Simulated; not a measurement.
**Run report: GaH5O, geometry relaxation**

The run: geometry relaxation of GaH5O. Method and program: RKS PBE-D4/def2-SVP.

The input holds or restrains some coordinates. It belongs to a series of runs on one base structure; here: pulled along the bonds that form and break, towards end B. Figures and captions count atoms from 1; the log counts them from 0 in places.

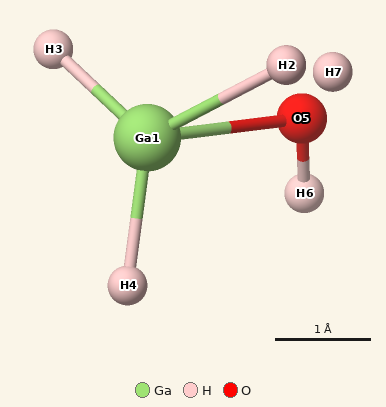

Figure 1. The input geometry (ball-and-stick view, seen at an oblique angle; atoms are numbered from 1 in the order of the input). Sticks mark near contacts. Bond lengths as drawn: Ga–H 1.57 to 1.92 Å, Ga–O 2.09 Å and H–O 1.01 Å.

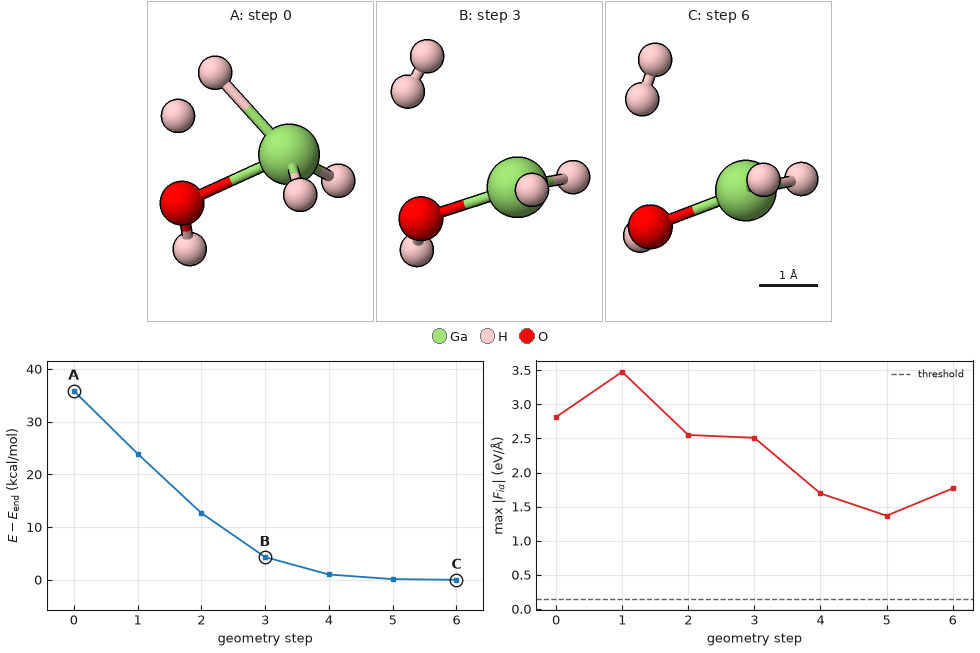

Figure 2. Frames of the restrained relaxation (ball-and-stick view, seen at a tilt) above the curves, on which the letters mark them (the first geometry is step 0 here and step 1 in the log).

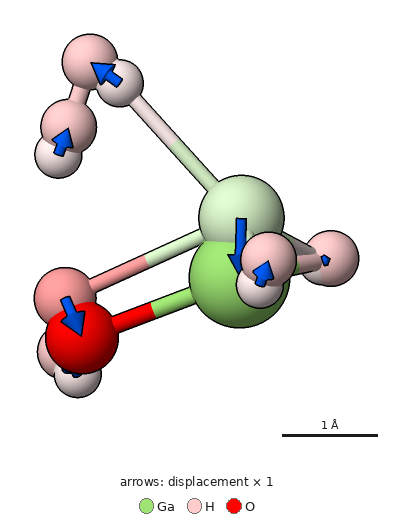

Figure 3. Start (faint) and end (solid) with the displacements as blue arrows, at true length (ball-and-stick view, seen at a tilt). The two geometries are laid on each other by the best rigid fit. Over 6 geometry steps the energy falls by 35.9 kcal/mol. The largest force component goes from 2.8 to 1.8 eV/Å. Ga1 moves most after the best rigid fit: 0.63 Å. Largest moves by element: Ga 0.63 Å, O 0.46 Å, H 0.39 Å. Among the contacts that change: Ga1–H2 1.920 → 2.772 Å, Ga1–O5 2.090 → 1.801 Å, H2–H7 1.007 → 0.723 Å, O5–H6 1.010 → 0.973 Å. New bonds form: H2–H7 (1.01 → 0.72 Å). Among the angles that change: H4–Ga1–O5 101.2° → 118.2°, H3–Ga1–O5 97.0° → 113.0°, H3–Ga1–H4 120.0° → 128.8°. (Atoms are counted from 1 in the order of the input.)

These pictures come from the run below.

The input:
```yaml
crystal:
  periodic: [false, false, false]
  atoms:
    - { symbol: Ga, position_ang: [0.0, 0.0, 0.0] }
    - { symbol: H, position_ang: [0.0, 0.0, 1.92] }
    - { symbol: H, position_ang: [1.3596, 0.0, -0.785] }
    - { symbol: H, position_ang: [-1.3596, 0.0, -0.785] }
    - { symbol: O, position_ang: [0.0874, -1.9815, 0.659] }
    - { symbol: H, position_ang: [-0.4591, -2.5661, 0.0429] }
    - { symbol: H, position_ang: [0.0441, -1.0002, 1.8157] }
basis:
  gaussian: { orbitals: def2-SVP }
hamiltonian:
  xc: pbe
  dispersion: d4
relax:
  f_tol: 0.15
  max_steps: 25
  restrain:
    - { distance: [0, 4], at: 1.79, k: 30.0 }
    - { distance: [6, 1], at: 0.66, k: 30.0 }
    - { distance: [0, 1], at: 2.77, k: 30.0 }
    - { distance: [6, 4], at: 2.21, k: 30.0 }
```

Launched with:
```bash
dft run input.yaml --threads 1 --pin off --max-ram 2048MiB --backend cpu --events-out ev --progress --plain --runs-dir out
```

Log:
```
The last accepted step is kept in [file] (removed where the run ends without a failure and the disk answers)
Engine: dft, aarch64-unknown-linux-gnu
Functional definition: PBE
  parameter kappa = 0.804
  parameter beta = 0.06672455060314922
  exchange = pbe_x(kappa = kappa, mu = beta*pi^2/3)
  correlation = pbe_c(beta = beta)
788 factors; their error is unknown
mean field evaluation 1: about -54478.0893 eV, gradient 6.5e1 eV
mean field evaluation 2: about -54352.1930 eV, gradient 1.9e2 eV
mean field evaluation 4: about -54485.0381 eV, gradient 1.9e1 eV
mean field evaluation 8: about -54485.4940 eV, gradient 2.6e-1 eV
mean field evaluation 16: about -54485.4649 eV, gradient 4.6e-5 eV
mean field -54485.46492525 eV, -2002.3039044284 hartree, gradient 4.6e-5 eV, S^2 0.000000; 0 other end points of the search recorded, 0 dependent functions left out
the calculation of the forces begins
reference -54485.46496240 eV, -2002.3039057937 hartree; 22, 22 occupied and 49, 49 virtual orbitals, 788 factors
relax step   1: F+E_penalty+E_count = -54485.56495723 eV  Δ(F+E_penalty+E_count) = +0.000e0 eV  max|allowed force component| = 2.812e0 eV/Å  E_restraint = 21.18324488 eV  max|allowed force component, restraints' pulls added| = 2.448e1 eV/Å  Δτ_max = 0.0000 Å  (25 SCF iters, accepted)
  distance Ga 0 - O 4 = 2.0900 Å
  distance H 6 - H 1 = 1.0066 Å
  distance Ga 0 - H 1 = 1.9200 Å
  distance H 6 - O 4 = 1.5175 Å
these checks for a lower state are left out or cut short: starts, cluster_reference, orbital_swaps, neighbouring_geometries, increment
788 factors; their error is unknown
mean field -54485.99414907 eV, -2002.3233530450 hartree, gradient 1.3e-5 eV, S^2 0.000000; 0 other end points of the search recorded, 0 dependent functions left out
the calculation of the forces begins
reference -54485.99418680 eV, -2002.3233544315 hartree; 22, 22 occupied and 49, 49 virtual orbitals, 788 factors
relax step   2: F+E_penalty+E_count = -54486.08215781 eV  Δ(F+E_penalty+E_count) = -5.172e-1 eV  max|allowed force component| = 3.475e0 eV/Å  E_restraint = 7.59208301 eV  max|allowed force component, restraints' pulls added| = 1.403e1 eV/Å  Δτ_max = 0.1996 Å  (31 SCF iters, accepted)
  distance Ga 0 - O 4 = 2.0017 Å
  distance H 6 - H 1 = 0.8194 Å
  distance Ga 0 - H 1 = 2.2683 Å
  distance H 6 - O 4 = 1.7808 Å
these checks for a lower state are left out or cut short: starts, cluster_reference, orbital_swaps, neighbouring_geometries, increment
788 factors; their error is unknown
mean field evaluation 32: about -54486.4844 eV, gradient 1.4e-5 eV
mean field -54486.48440180 eV, -2002.3413695007 hartree, gradient 1.4e-5 eV, S^2 0.000000; 0 other end points of the search recorded, 0 dependent functions left out
the calculation of the forces begins
reference -54486.48443915 eV, -2002.3413708730 hartree; 22, 22 occupied and 49, 49 virtual orbitals, 788 factors
relax step   3: F+E_penalty+E_count = -54486.57059324 eV  Δ(F+E_penalty+E_count) = -4.884e-1 eV  max|allowed force component| = 2.550e0 eV/Å  E_restraint = 1.19304529 eV  max|allowed force component, restraints' pulls added| = 6.883e0 eV/Å  Δτ_max = 0.1948 Å  (32 SCF iters, accepted)
  distance Ga 0 - O 4 = 1.8780 Å
  distance H 6 - H 1 = 0.7139 Å
  distance Ga 0 - H 1 = 2.5553 Å
  distance H 6 - O 4 = 2.0591 Å
these checks for a lower state are left out or cut short: starts, cluster_reference, orbital_swaps, neighbouring_geometries, increment
788 factors; their error is unknown
mean field -54486.84824393 eV, -2002.3547404522 hartree, gradient 2.5e-5 eV, S^2 0.000000; 0 other end points of the search recorded, 0 dependent functions left out
the calculation of the forces begins
reference -54486.84828077 eV, -2002.3547418060 hartree; 22, 22 occupied and 49, 49 virtual orbitals, 788 factors
relax step   4: F+E_penalty+E_count = -54486.93292737 eV  Δ(F+E_penalty+E_count) = -3.623e-1 eV  max|allowed force component| = 2.509e0 eV/Å  E_restraint = 0.03716901 eV  max|allowed force component, restraints' pulls added| = 1.116e0 eV/Å  Δτ_max = 0.1938 Å  (30 SCF iters, accepted)
  distance Ga 0 - O 4 = 1.7893 Å
  distance H 6 - H 1 = 0.7092 Å
  distance Ga 0 - H 1 = 2.7677 Å
  distance H 6 - O 4 = 2.2175 Å
these checks for a lower state are left out or cut short: starts, cluster_reference, orbital_swaps, neighbouring_geometries, increment
788 factors; their error is unknown
mean field -54486.99117006 eV, -2002.3599928905 hartree, gradient 2.2e-5 eV, S^2 0.000000; 0 other end points of the search recorded, 0 dependent functions left out
the calculation of the forces begins
reference -54486.99120673 eV, -2002.3599942382 hartree; 22, 22 occupied and 49, 49 virtual orbitals, 788 factors
relax step   5: F+E_penalty+E_count = -54487.07637226 eV  Δ(F+E_penalty+E_count) = -1.434e-1 eV  max|allowed force component| = 1.694e0 eV/Å  E_restraint = 0.06521221 eV  max|allowed force component, restraints' pulls added| = 7.978e-1 eV/Å  Δτ_max = 0.1641 Å  (27 SCF iters, accepted)
  distance Ga 0 - O 4 = 1.7917 Å
  distance H 6 - H 1 = 0.7247 Å
  distance Ga 0 - H 1 = 2.7713 Å
  distance H 6 - O 4 = 2.2226 Å
these checks for a lower state are left out or cut short: starts, cluster_reference, orbital_swaps, neighbouring_geometries, increment
788 factors; their error is unknown
mean field -54487.02868213 eV, -2002.3613714338 hartree, gradient 7.5e-6 eV, S^2 0.000000; 0 other end points of the search recorded, 0 dependent functions left out
the calculation of the forces begins
reference -54487.02871896 eV, -2002.3613727872 hartree; 22, 22 occupied and 49, 49 virtual orbitals, 788 factors
relax step   6: F+E_penalty+E_count = -54487.11435321 eV  Δ(F+E_penalty+E_count) = -3.798e-2 eV  max|allowed force component| = 1.367e0 eV/Å  E_restraint = 0.08953084 eV  max|allowed force component, restraints' pulls added| = 1.265e0 eV/Å  Δτ_max = 0.1939 Å  (28 SCF iters, accepted)
  distance Ga 0 - O 4 = 1.8034 Å
  distance H 6 - H 1 = 0.7352 Å
  distance Ga 0 - H 1 = 2.7689 Å
  distance H 6 - O 4 = 2.2213 Å
these checks for a lower state are left out or cut short: starts, cluster_reference, orbital_swaps, neighbouring_geometries, increment
788 factors; their error is unknown
mean field -54487.03448407 eV, -2002.3615846510 hartree, gradient 9.8e-6 eV, S^2 0.000000; 0 other end points of the search recorded, 0 dependent functions left out
the calculation of the forces begins
reference -54487.03452066 eV, -2002.3615859959 hartree; 22, 22 occupied and 49, 49 virtual orbitals, 788 factors
relax step   7: F+E_penalty+E_count = -54487.12025513 eV  Δ(F+E_penalty+E_count) = -5.902e-3 eV  max|allowed force component| = 1.767e0 eV/Å  E_restraint = 0.06199160 eV  max|allowed force component, restraints' pulls added| = 1.261e-1 eV/Å  Δτ_max = 0.0733 Å  (26 SCF iters, accepted)
  distance Ga 0 - O 4 = 1.8007 Å
  distance H 6 - H 1 = 0.7229 Å
  distance Ga 0 - H 1 = 2.7722 Å
  distance H 6 - O 4 = 2.2177 Å
788 factors; their error is unknown
mean field evaluation 64: about -54487.0345 eV, gradient 1.0e-5 eV
mean field -54487.03448407 eV, -2002.3615846510 hartree, gradient 1.0e-5 eV, S^2 0.000000; 1 other end points of the search recorded, 0 dependent functions left out
the calculation of the forces begins
reference -54487.03452066 eV, -2002.3615859959 hartree; 22, 22 occupied and 49, 49 virtual orbitals, 788 factors
Total energy: -54487.12029173 eV, -2002.3647380245 hartree
Atom 0 at     0.044119    -0.433478    -0.445653 Å, force    -0.024425     0.249923    -0.261846 eV/Å
Atom 1 at    -0.011163    -0.096856     2.305518 Å, force    -0.198491     1.766702     1.036865 eV/Å
Atom 2 at     1.423762     0.272916    -0.659988 Å, force     0.043544     0.018705     0.034157 eV/Å
Atom 3 at    -1.396784     0.084348    -0.814902 Å, force    -0.048270     0.022966     0.026637 eV/Å
Atom 4 at     0.204018    -2.099728     0.218127 Å, force     0.123178    -0.386502    -0.051219 eV/Å
Atom 5 at    -0.651454    -2.552562     0.314147 Å, force    -0.080216    -0.061097     0.007221 eV/Å
Atom 6 at     0.059903    -0.722440     1.950351 Å, force     0.184678    -1.610696    -0.791815 eV/Å
Dipole moment:    -0.283132     0.044228    -0.006525 e Å
```

Trajectory as extended XYZ (Å, eV, eV/Å), 7 frames, from step=1 to step=7:
```
7
Properties=species:S:1:pos:R:3:forces:R:3 step=1 energy=-54485.56496
Ga    0.0000    0.0000    0.0000    0.2966  -2.8123  -0.2068
H     0.0000    0.0000    1.9200    0.1955  -0.7947  -0.0602
H     1.3596    0.0000   -0.7850    0.3286   0.8174   0.3083
H    -1.3596    0.0000   -0.7850   -0.4005   0.6807   0.4208
O     0.0874   -1.9815    0.6590   -0.2849   0.6143  -0.7261
H    -0.4591   -2.5661    0.0429    0.5021   0.7787   1.3658
H     0.0441   -1.0002    1.8157   -0.6375   0.7158  -1.1019
7
Properties=species:S:1:pos:R:3:forces:R:3 step=2 energy=-54486.08216
Ga    0.0055   -0.1036   -0.1561    0.0272  -3.4754   0.2417
H     0.0046   -0.0556    2.1117    0.1075   0.0253   0.1249
H     1.3763    0.0097   -0.7911    0.9618   0.9345   0.0970
H    -1.3757    0.0077   -0.7886   -0.8975   0.7863   0.0782
O     0.1032   -1.9782    0.5389    0.2052   1.3522  -0.3482
H    -0.4718   -2.5772    0.0374   -0.2607  -0.0901  -0.0197
H     0.0303   -0.8507    1.9154   -0.1434   0.4672  -0.1737
7
Properties=species:S:1:pos:R:3:forces:R:3 step=3 energy=-54486.57059
Ga    0.0063   -0.2408   -0.2943   -0.0114  -2.3236   0.0316
H     0.0049   -0.0563    2.2543   -0.0457   2.5502   0.9006
H     1.4041    0.0323   -0.7901    0.9076   0.8430   0.0601
H    -1.4018    0.0270   -0.7902   -0.8512   0.6617  -0.0612
O     0.1205   -1.9768    0.4132    0.8821   1.1460   0.0642
H    -0.4891   -2.5905    0.0159   -0.9385  -0.6662  -0.3250
H     0.0275   -0.7426    2.0588    0.0571  -2.2111  -0.6704
7
Properties=species:S:1:pos:R:3:forces:R:3 step=4 energy=-54486.93293
Ga    0.0145   -0.3963   -0.4098    0.0723   0.6089  -0.7729
H     0.0056   -0.0306    2.3337   -0.0733   2.5091   0.9227
H     1.5049    0.1342   -0.7688   -0.6752   0.1025   0.2609
H    -1.4944    0.0898   -0.7951    0.6451  -0.0398   0.1651
O     0.1663   -2.0169    0.3332   -0.0471  -0.9594  -0.1297
H    -0.5500   -2.6231    0.0588    0.0067   0.0908   0.2872
H     0.0256   -0.7051    2.1155    0.0716  -2.3121  -0.7332
7
Properties=species:S:1:pos:R:3:forces:R:3 step=5 energy=-54487.07637
Ga    0.0306   -0.4661   -0.3968    0.0447   0.8377  -0.5994
H     0.0188   -0.0397    2.3415   -0.0593   1.6936   0.9700
H     1.4198    0.2552   -0.6977   -0.2255  -0.1458   0.1978
H    -1.4014    0.1319   -0.7940    0.1925  -0.1927   0.1318
O     0.1886   -2.1124    0.2921   -0.3428  -0.8834  -0.1754
H    -0.6208   -2.6561    0.1546    0.3417   0.2616   0.2241
H     0.0368   -0.6605    1.9680    0.0486  -1.5709  -0.7489
7
Properties=species:S:1:pos:R:3:forces:R:3 step=6 energy=-54487.11435
Ga    0.0476   -0.4382   -0.4777   -0.0169   0.2786  -0.0785
H    -0.0138   -0.0808    2.2674   -0.1359   1.3666   0.6535
H     1.4248    0.2826   -0.6742    0.0308  -0.0076  -0.0118
H    -1.3963    0.1039   -0.8064   -0.0277  -0.0286  -0.0210
O     0.2229   -2.0871    0.2310   -1.1996  -1.0940   0.0082
H    -0.6607   -2.5621    0.3194    1.2250   0.6502  -0.1271
H     0.0480   -0.7660    2.0081    0.1242  -1.1652  -0.4233
7
Properties=species:S:1:pos:R:3:forces:R:3 step=7 energy=-54487.12026
Ga    0.0441   -0.4335   -0.4457   -0.0244   0.2499  -0.2618
H    -0.0112   -0.0969    2.3055   -0.1985   1.7667   1.0369
H     1.4238    0.2729   -0.6600    0.0435   0.0187   0.0342
H    -1.3968    0.0843   -0.8149   -0.0483   0.0230   0.0266
O     0.2040   -2.0997    0.2181    0.1232  -0.3865  -0.0512
H    -0.6515   -2.5526    0.3141   -0.0802  -0.0611   0.0072
H     0.0599   -0.7224    1.9504    0.1847  -1.6107  -0.7918
```

Key numbers:

```tsv
quantity	value
outcome	converged under the restraints of the input
total energy	−54487.1203 eV
mean-field energy	−54487.0345 eV
largest force (length of the vector) at the end, held atoms and coordinates included	2.058 eV/Å
hardware	1 thread of Arm Neoverse V2, 24 GiB of memory available, shared host
wall time	13 s
peak memory	0.12 GiB
```
